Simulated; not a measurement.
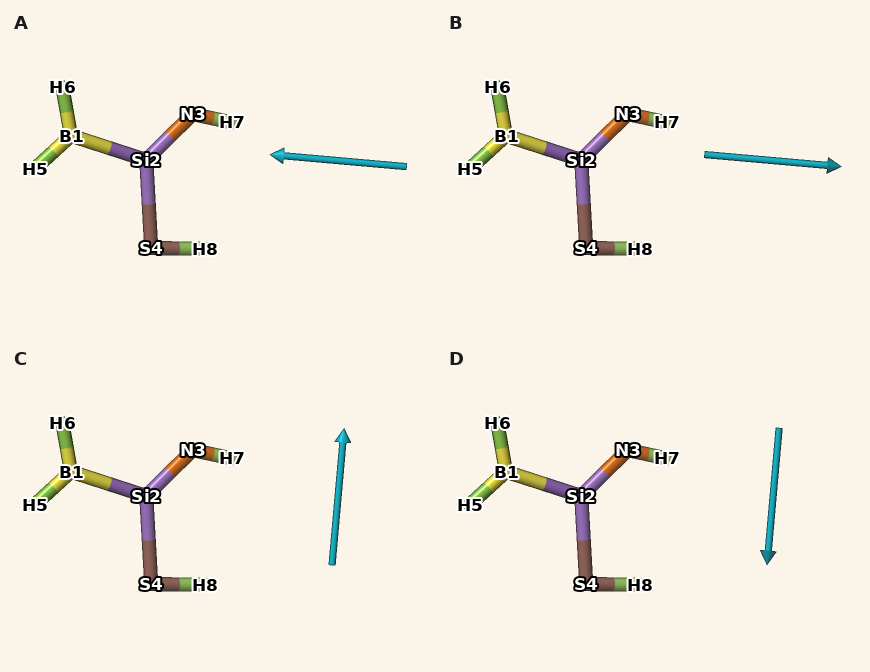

The same molecule four times, each with an arrow. Computed geometry: PBE0-D4/def2-TZVP optimisation. No frequency run is at hand to confirm it as a minimum. Method: RKS PBE0-D4/def2-TZVP.

Which arrow points along the dipole moment, from the negative to the positive end?

Answer. D. The dipole moment is 1.62 D; it points from the side of H6 to the side of S4, H8 (the outermost atoms at the two ends).

Time and hardware: a run of the PBE0-D4/def2-TZVP relaxation behind this (8 atoms in its input) took 2.7 min of wall time on 2 threads of Arm Neoverse V2. The host was shared, and the program was a development build.
